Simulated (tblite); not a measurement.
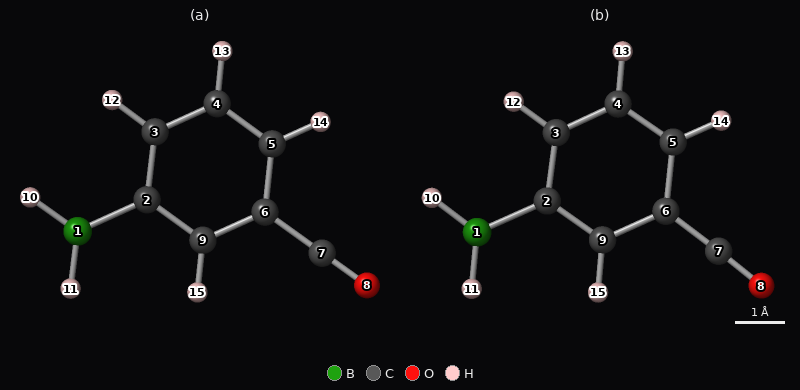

The structure of C₇H₆BO (charge +1) before (left) and after (right) a relaxation, at one scale.

A ball-and-stick model, seen face on.

Method: GFN2-xTB geometry optimisation, gas phase in tblite 0.8.0. 

Question: Summarise the run.

Answer: After 28 geometry steps the energy has fallen by 22.9 kJ/mol. The atom that moves furthest after the best rigid fit is O8 (0.11 Å). Largest moves by element: O 0.11 Å, C 0.08 Å, H 0.05 Å, B 0.02 Å. Among the contacts that change: C6–C7 1.443 → 1.356 Å, B1–H10 1.195 → 1.163 Å, C6–C9 1.395 → 1.424 Å, C2–C9 1.415 → 1.386 Å. Bond angles that change, for instance: H10–B1–H11 118.5° → 121.7°, C2–B1–H11 121.4° → 119.4°, C4–C5–H14 119.4° → 121.5°.

The GFN2-xTB geometry optimisation behind this (15 atoms in its input) needed 0.41 s (wall time) on one thread of Intel Xeon at 2.7 GHz, with a peak memory of 0.18 GiB. The host was shared with other jobs, which can slow a run.
